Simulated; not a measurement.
# What SrHfO3 (model cell, started as cubic perovskite with Hf in the octahedra) distorts into, part 3 of 3

Wanted: the energy along a soft mode of SrHfO3 (model cell, started as cubic perovskite with Hf in the octahedra) and the structure at the end.

DFT PBEsol, scalar-relativistic, plane waves, PAW; PAW set soft_1.

So far. Step 5 (Energy along the mode, all amplitudes (two of the runs …): The lowest of the steps tried is at 0.45 Å, 35.2 meV/atom below the parent; the bottom of the well need not coincide with a step. Step 7 (The new phase in its own primitive cell): The largest force component left is 0.10 meV/Å and the pressure is 0.000 GPa, within the tolerances set. The cell now holds 13.52 Å³/atom. The relaxed cell has a, b, c = 5.769, 8.100, 5.786 Å (conventional setting).

The structure was built from a prototype and need not be the compound's stable phase.

## 8. Modes of the new phase, k-mesh 6×6×6

A relaxed structure may still be a saddle point, so its zone-centre modes are computed. The response to a homogeneous field gives the Born charges and the dielectric tensor.

input.yaml reads:

```yaml
crystal:
  lattice:
    - [-2.8842504546, 4.0498658935, 2.8930430454]
    - [2.8842504546, -4.0498658935, 2.8930430454]
    - [2.8842504546, 4.0498658935, -2.8930430454]
  atoms:
    - { symbol: Sr, position: [0.7396517962, 0.9896517962, 0.75] }
    - { symbol: Sr, position: [0.2603482038, 0.0103482038, 0.25] }
    - { symbol: Hf, position: [0.5, 0.5, 0.0] }
    - { symbol: Hf, position: [0.0, 0.5, 0.5] }
    - { symbol: O, position: [0.8308599861, 0.5808599861, 0.25] }
    - { symbol: O, position: [0.1691400139, 0.4191400139, 0.75] }
    - { symbol: O, position: [0.7057006066, 0.0, 0.2057006066] }
    - { symbol: O, position: [0.2942993934, 0.0, 0.7942993934] }
    - { symbol: O, position: [0.2942993934, 0.5, 0.2942993934] }
    - { symbol: O, position: [0.7057006066, 0.5, 0.7057006066] }
kpoints:
  mp_grid: { grid: [6, 6, 6] }
hamiltonian:
  xc: pbesol
  pseudopotentials: { kind: paw, paw: { folder: soft_1 }, xc_functional: pbe }
scf:
  occupations: { method: fixed }
output:
  eigenvalues: true
phonons:
  method: dfpt
  dielectric: true
  rigid_motions: translations
```

The run is started by

```bash
dft run input.yaml --threads 4 --pin off --max-ram 16384MiB --backend cpu --events-out ev --progress --plain --runs-dir out
```

Numbers of over 12 decimals in the logs are rounded to 6 here.

What it wrote:

```text
[...]
Crystal: 10 atoms, lattice volume = 135.173 Å³
Basis set: ecut = 420 eV, 2669 PW (Γ), exchange–correlation on 80×80×80 points (8 copies of the dense FFT grid, shifted against one another)
Bands: 65, of which v1, the nominal top of the filled ones, is band 54 counted from 1 (53 counted from 0)
Symmetry: 8 space group operations
k-points: 112 of 216 (irreducible under 1 space group operation, time reversal used)
[...]
SCF iter   1: F=—  HF=-41568.340815 eV  |F-HF|=—  |Δ(HF+E_count)|=         —  Δρ=9.14e-2  dr2=9.00e0  ethr=3.10e-3  ⟨swp⟩=5.1  Hψ=25124  notcnv=0  defer=833
[...]
SCF iter  14: F=-41565.986012 eV  HF=-41565.986012 eV  |F-HF|=4.37e-11  |Δ(HF+E_count)|=  2.91e-11  Δρ=1.21e-7  dr2=2.18e-11  ethr=1.00e-12  ⟨swp⟩=19.0  Hψ=56415  notcnv=0
SCF 1 converged in 14 iterations: F = -41565.986012 eV  dr2 = 2.18e-11
[...]
NSCF: frozen V_eff on 5 k-points
DFPT response loops at Γ: preconditioner auto → none (the input reference at scf.mixing.eps_inf says where Resta's filter doesn't serve); β = 0.50; Broyden in place of MSR1
SCF converged after 14 iterations
Free energy (F): -41565.986012 eV
[...]
Internal energy: -41565.986012 eV  (E = F + TS)
E sigma→0 (E₀):  -41565.986012 eV
Fermi energy:    10.329222 eV
[...]
--- Band table (eV; the first three rows and the last of 112) ---
  k-point 0: bands = [... 50 lower, 10.1432, 10.1691, 10.2731, 10.3292, 14.3311, 14.5991, 14.7106, 15.4491, ... 7 higher]
  k-point 1: bands = [... 50 lower, 9.9905, 10.1057, 10.1494, 10.1551, 14.6508, 14.9022, 14.9530, 15.8797, ... 7 higher]
  k-point 2: bands = [... 50 lower, 9.8219, 9.9117, 9.9723, 10.0796, 15.3808, 15.5472, 15.5754, 16.6711, ... 7 higher]
  k-point 111: bands = [... 50 lower, 9.5870, 10.0070, 10.0912, 10.3151, 14.7720, 16.0344, 16.3699, 16.9428, ... 7 higher]
--- Phonons (Γ-DFPT): 12 representative perturbations + reference, on 112 of 216 k-points (Σ response iterations 55) ---
  k mesh reduced under 1 symmetry operation, with k and −k counted as one. Each operation leaves every solved perturbation unchanged. A smaller set is not considered because the run solves the response to a homogeneous field
  ASR residual: 6.479e-5 → 0.000e0 eV/Å²; symmetrization residual: 1.454e-5 eV/Å²
  ASR residual per site (eV/Å²): 6.76e-6 6.76e-6 2.59e-5 2.59e-5 5.38e-5 5.38e-5 6.48e-5 6.48e-5 6.48e-5 6.48e-5
  Γ frequencies (cm⁻¹): 0.00 0.00 0.00 73.82 85.05 86.75 130.17 130.70 140.27 147.14 152.28 177.84 182.42 193.60 205.30 207.94 242.42 242.70 248.50 256.71 308.02 376.41 387.57 414.02 515.85 524.08 548.78 585.90 592.59 807.46
  ε∞ (high-frequency dielectric tensor):
        4.443706     0.000000     0.000000
        0.000000     4.455430     0.000000
        0.000000     0.000000     4.520835
  ε⁰ (static dielectric tensor: ions relaxed, cell fixed):
       50.424464    -0.000000     0.000000
       -0.000000    31.996095     0.000000
        0.000000     0.000000    25.029150
  ε⁰ − ε∞ (ionic part):
       45.980758    -0.000000     0.000000
       -0.000000    27.540665     0.000000
        0.000000     0.000000    20.508315
  softest optical mode at Γ: 73.82 cm⁻¹; the repairs (sum rule, projections) moved no ω² at Γ by more than (2.93 cm⁻¹)²
  Born effective charges Z* (e; rows j = field, columns β = displacement):
    site 0:
         2.50554    0.00000    0.00000
        -0.00000    2.41340   -0.00000
        -0.00000    0.00000    2.63242
    site 1:
         2.50554    0.00000    0.00000
         0.00000    2.41340   -0.00000
        -0.00000    0.00000    2.63242
    site 2:
         5.59032    0.00000    0.00000
         0.00000    5.74682    0.28489
        -0.00000   -0.52034    5.76161
    site 3:
         5.59032    0.00000    0.00000
         0.00000    5.74682   -0.28489
        -0.00000    0.52034    5.76161
    site 4:
        -1.74169    0.00000    0.00000
        -0.00000   -4.43763   -0.00000
        -0.00000    0.00000   -2.03728
    site 5:
        -1.74169    0.00000    0.00000
         0.00000   -4.43763   -0.00000
        -0.00000    0.00000   -2.03728
    site 6:
        -3.17709    0.00000   -1.31918
         0.00000   -1.86129   -0.00000
        -1.27055    0.00000   -3.17837
    site 7:
        -3.17709   -0.00000   -1.31918
         0.00000   -1.86129   -0.00000
        -1.27055   -0.00000   -3.17837
    site 8:
        -3.17709    0.00000    1.31918
         0.00000   -1.86129   -0.00000
         1.27055   -0.00000   -3.17837
    site 9:
        -3.17709   -0.00000    1.31918
         0.00000   -1.86129   -0.00000
         1.27055    0.00000   -3.17837
  Z* charge neutrality: 5.206e-5 e pre-enforcement
  k-mesh period / interband length: 34.6 Å / 1.61 Å = 21.52 at k = (0.0000, 0.0000, 0.0000), direct gap 4.002 eV — 14 or more, which is no proof of convergence
  optical modes at Γ without the LO–TO term, one row a degenerate level:
      ω (cm⁻¹)  modes    IR ((D/Å)²/amu)
         73.82      1             0.0000
[...]
optical modes at Γ + LO–TO along q̂ = [1.0000, 0.0000, 0.0000]:
      ω (cm⁻¹)  modes    IR ((D/Å)²/amu)
[...]
optical modes at Γ + LO–TO along q̂ = [0.0000, 1.0000, 0.0000]:
      ω (cm⁻¹)  modes    IR ((D/Å)²/amu)
[...]
optical modes at Γ + LO–TO along q̂ = [0.0000, 0.0000, 1.0000]:
      ω (cm⁻¹)  modes    IR ((D/Å)²/amu)
[...]
256.71      1             0.0000
        291.40      1             0.4922
        376.41      1             0.0000
        387.57      1             0.0000
        414.02      1             0.0000
        422.74      1            12.2536
        515.85      1            31.1844
        524.08      1            36.3280
        585.90      1             0.0000
        592.59      1             0.0000
        709.81      1            78.9423
        807.46      1             0.0000
```

Wall time 14 min (4 threads of Arm Neoverse V1, shared host); peak memory 3.8 GiB; 54 min of CPU time.

Numbers from this step:

| Quantity | Value |
| --- | --- |
| sum-rule residual before enforcement | 6.48e-5 eV/Å² |
| miss of the charge sum rule | 5.21e-5 e |
| point group | mmm |
| highest optical mode at the zone centre (no LO-TO term) | 807.5 cm⁻¹ |
| lowest optical zone-centre mode | 73.82 cm⁻¹ |
| mean high-frequency dielectric constant | 4.473 |
| largest Born charge (third of the trace) | 5.700 e |
| mean static dielectric constant | 35.82 |
| top of the zone-centre spectrum with the field | 807.5 cm⁻¹ |

Without the LO-TO term. Patterns of degenerate modes are one choice out of their space. Modes at Γ, with each element's share of the kinetic energy:

```tsv
mode	frequency (cm⁻¹)	symmetry	Sr %	Hf %	O %
1	0.0	acoustic	28	57	15
2	0.0	acoustic	28	57	15
3	0.0	acoustic	28	57	15
4	73.8	B2g	46	0	54
5	85.0	B1g	0	0	100
6	86.8	B3u	55	8	38
7	130.2	B3g	99	0	1
8	130.7	B2u	71	20	9
9	140.3	B2g	53	0	47
10	147.1	Ag	96	0	4
11	152.3	B1u	68	30	2
12	177.8	B2u	0	56	44
13	182.4	B3u	17	21	62
14	193.6	B1u	3	69	28
15	205.3	Au	0	64	36
16	207.9	B3u	0	14	86
17	242.4	B1u	0	36	64
18	242.7	Au	0	36	64
19	248.5	B2u	1	67	32
20	256.7	Ag	4	0	96
21	308.0	B1u	1	7	92
22	376.4	B2g	1	0	99
23	387.6	B3g	1	0	99
24	414.0	Ag	0	0	100
25	515.9	B2u	0	1	99
26	524.1	B3u	0	1	99
27	548.8	B1u	0	1	99
28	585.9	B3g	0	0	100
29	592.6	B1g	0	0	100
30	807.5	B3g	0	0	100
```

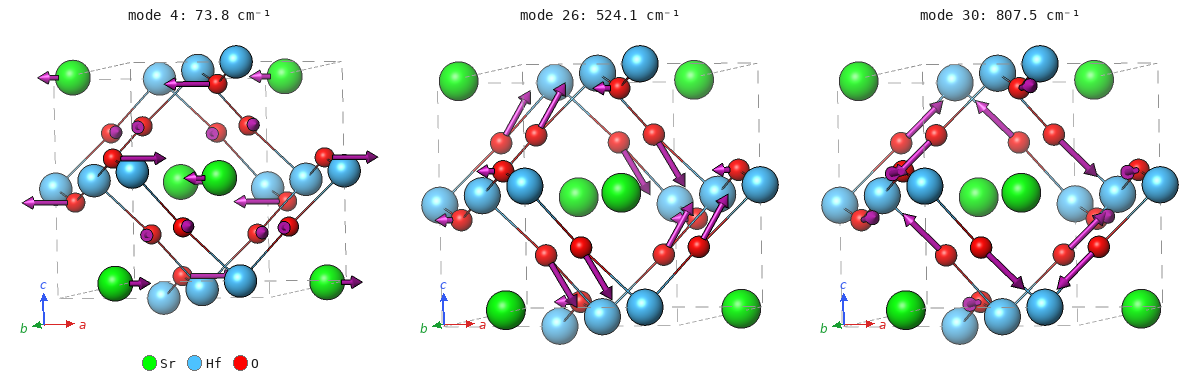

Displacement patterns of modes 4, 26 and 30 at Γ; arrows are exaggerated. Some periodic images of atoms are drawn too.

Optical modes at the zone centre, without and with the macroscopic field of the longitudinal modes; each column is sorted by frequency, so a row need not hold one and the same mode. Modes with and without the field, by row:

```tsv
rank among optical modes	no field (cm⁻¹)	q along (1, 0, 0) (cm⁻¹)	q along (0, 1, 0) (cm⁻¹)	q along (0, 0, 1) (cm⁻¹)
1	73.8	73.8	73.8	73.8
2	85	85	85	85
3	86.8	122.3	86.8	86.8
4	130.2	130.2	130.2	130.2
5	130.7	130.7	137.2	130.7
6	140.3	140.3	140.3	140.3
7	147.1	147.1	147.1	147.1
8	152.3	152.3	152.3	152.9
9	177.8	177.8	182.4	177.8
10	182.4	186.8	193.6	182.4
11	193.6	193.6	205.3	205.3
12	205.3	205.3	207.9	207.9
13	207.9	242.4	219.2	212.7
14	242.4	242.7	242.4	242.7
15	242.7	248.5	242.7	248.5
16	248.5	256.7	256.7	256.7
17	256.7	308	308	291.4
18	308	363	376.4	376.4
19	376.4	376.4	385.5	387.6
20	387.6	387.6	387.6	414
21	414	414	414	422.7
22	515.9	515.9	524.1	515.9
23	524.1	548.8	548.8	524.1
24	548.8	585.9	585.9	585.9
25	585.9	592.6	592.6	592.6
26	592.6	700.7	688.6	709.8
27	807.5	807.5	807.5	807.5
```

Born charge (rows field, columns displacement) (e), principal values of the symmetric part by kind of site:

```tsv
atom	atoms with these values	low	middle	high	mean
Sr1	2	2.41	2.51	2.63	2.52
Hf3	2	5.59	5.64	5.87	5.70
O5	2	-4.44	-2.04	-1.74	-2.74
O7	4	-4.47	-1.88	-1.86	-2.74
```

In full for O5:

```
-1.74  0.00  0.00
 0.00 -4.44  0.00
 0.00  0.00 -2.04
```

High-frequency dielectric tensor:

```
4.44 0.00 0.00
0.00 4.46 0.00
0.00 0.00 4.52
```

Static dielectric tensor (ions relaxed, fixed cell):

```
50.42  0.00  0.00
 0.00 32.00  0.00
 0.00  0.00 25.03
```

Transverse modes. Infrared lines, with heights relative to the strongest:

```tsv
position (cm⁻¹)	relative intensity
74	0.0
85	0.0
87	39
130	0.0
131	16
140	0.0
147	0.0
152	1.4
178	82
182	17
194	59
205	0.0
208	88
242	80
243	0.0
248	60
257	0.0
308	31
376	0.0
388	0.0
414	0.0
516	86
524	100
549	82
586	0.0
593	0.0
808	0.0
```

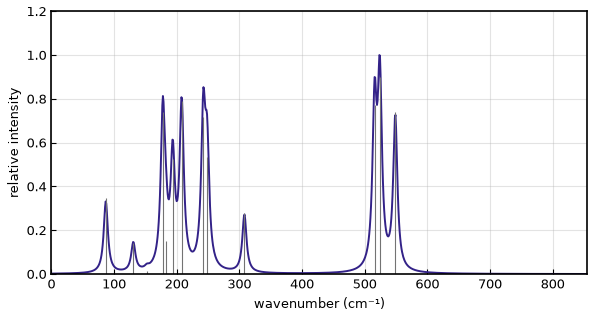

The infrared spectrum, broadened with Lorentzians of width 8 cm⁻¹; bars mark the lines.

Before it was imposed, the acoustic sum rule was missed by 6.5e-5 eV/Å² and the charge sum rule by 5.2e-5 e. Small misses are needed for a sound result but don't prove that mesh and cutoff are converged. The lowest optical mode is real, 73.8 cm⁻¹.

## 9. What came out

```json
{
 "unstable mode of the parent": "q = (-0.5, -0.5, -0.5), 176i cm⁻¹",
 "depth at the lowest point sampled": "35.2 meV/atom",
 "largest atomic shift at that point": "0.45 Å",
 "space group reached (within 0.01 Å)": "Imma",
 "energy gained over the parent (first relaxation, on the mesh of the frozen mode)": "42.5 meV/atom",
 "volume per atom, phase reached": "13.5 Å³",
 "gap on the k-mesh, phase reached": "4.00 eV",
 "lowest optical zone-centre mode, phase reached": "73.8 cm⁻¹",
 "highest optical mode at the zone centre (no LO-TO term), phase reached": "807 cm⁻¹"
}
```

Along this mode the structure falls into Imma, 42.5 meV/atom below the parent. At the parent's cell the well is 35.16 meV/atom deep on the steps tried, with its lowest point at a shift of 0.45 Å. Relaxing atoms and cell changes the gain by +7.32 meV/atom against the lowest step (energies at zero smearing). The new phase has no imaginary mode at the zone centre of its cell; other wavevectors were not checked. Of the 4 patterns followed to their end from this parent, this one reaches the lowest energy. Each path keeps the symmetry of its pattern, so a lower phase may lie along a pattern not tried. Spin-orbit coupling is left out, which can matter for the heavy elements here. The PAW files were made for PBE and serve the other functionals too. The starting cell was built on a prototype and not taken from a measurement, so the phase need not exist.

[Logs are printed without paths, hosts, clocks, repeated set-up lines and the standing remarks that a program may print on its own settings, such as how far it seeks lower states.]

[Hosts, paths, dates, database ids (printed as entryN), source tags and the programs' standing remarks are cut or masked in the printed files.]
